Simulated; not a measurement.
# Does disorder add resistance in series? Re(0001) layers with 50 % Ru

Two lengths of the disordered region are known. What area resistance does the third give?

How it was computed: unnamed code, plane waves with PAW datasets at their recommended cutoffs (420 eV for most), Fermi-Dirac smearing; ballistic transmission by layer matching. The area resistance is RA = A (h/2e²)(1/T − 1/N), with T the zone-mean transmission per spin and N the lead's channels, both averaged over a few energies near the Fermi level; for magnets each spin is taken apart, with h/e², and the two conduct in parallel. Lateral cell 2x2, PBE, a fresh random draw for each length.

The runs, with one result withheld:

```
length (Å)  channels N  RA (fΩ m²)
      4.46       5.240       0.142
      13.4       5.260       0.295
      22.3       5.260           ?
```

**Estimate by hand.**

Ohm's law makes RA linear in the length: the slope is (0.295 − 0.142)/(13.4 − 4.46) = 0.0172 fΩ m² per Å, or 17 µΩ cm. Then 0.295 + 0.0172 × 8.92. Predicted: 0.448 fΩ m².

**The withheld run.**

0.444 fΩ m², so the prediction is 0.90 % too high. The three lengths together give 17 µΩ cm. The two increments are 0.15 and 0.15 fΩ m², roughly as Ohm's law has it, though with one draw for each length that is a weak test.

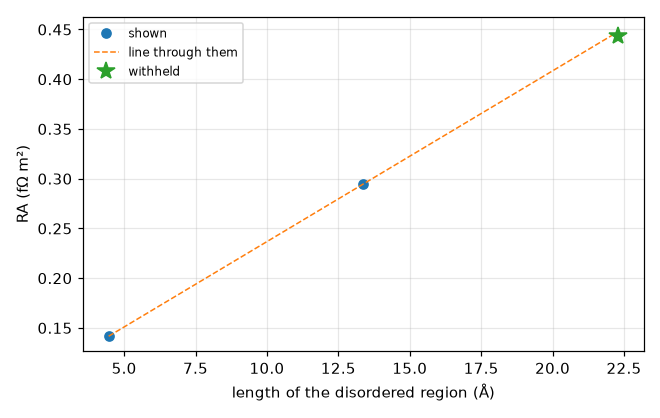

Area resistance against length.

Caveats: The scatterers repeat sideways with the small cell. The slope is a raw one; a model of isotropic scattering puts it 1.07 times the bulk value over these lengths. Atoms sit unrelaxed on the host's lattice, and the pair may not mix at random in practice. Spin-orbit coupling is left out, which matters for Re.

Wall times in the study that this comes from, which may hold more runs than are used here (SCF and transmission, PBE, k-mesh 5×5×1, cutoff 420 eV), all on 4 threads of AMD EPYC 7R13 (Zen 3), shared host:

| formula | atoms | wall time |
| --- | --- | --- |
| Re11Ru | 48 | 6.6 min |
| Re13Ru3 | 64 | 12 min |
| Re3Ru | 80 | 19 min |

[Logs are printed without paths, hosts, clocks, repeated set-up lines and the standing remarks that a program may print on its own settings, such as how far it seeks lower states.]
